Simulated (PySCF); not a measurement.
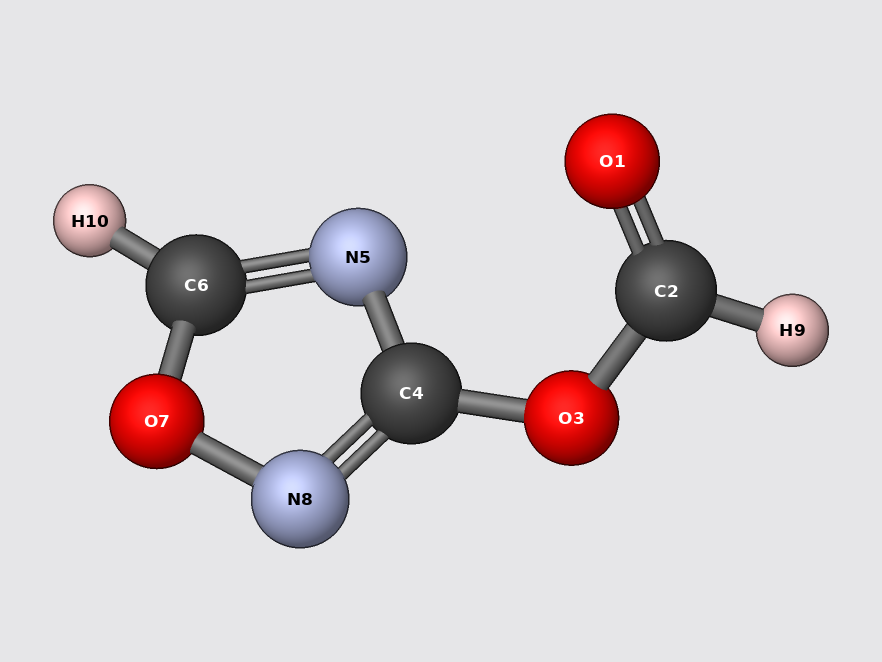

The questions are on isotropic NMR shieldings of the H atoms. Geometry: a distorted geometry made from a computed GFN2-xTB structure, not a minimum. Method: GIAO PBE0/pcSseg-1 NMR shielding, non-relativistic, gas phase (PySCF 2.14.0).

List the isotropic NMR shieldings of the H atoms.

```csv
atom,σ (ppm)
H9,23.29
H10,22.11
```

Timing: the PBE0/pcSseg-1 NMR shielding run behind this (10 atoms in its input) took 12 s on one thread (processor not recorded).
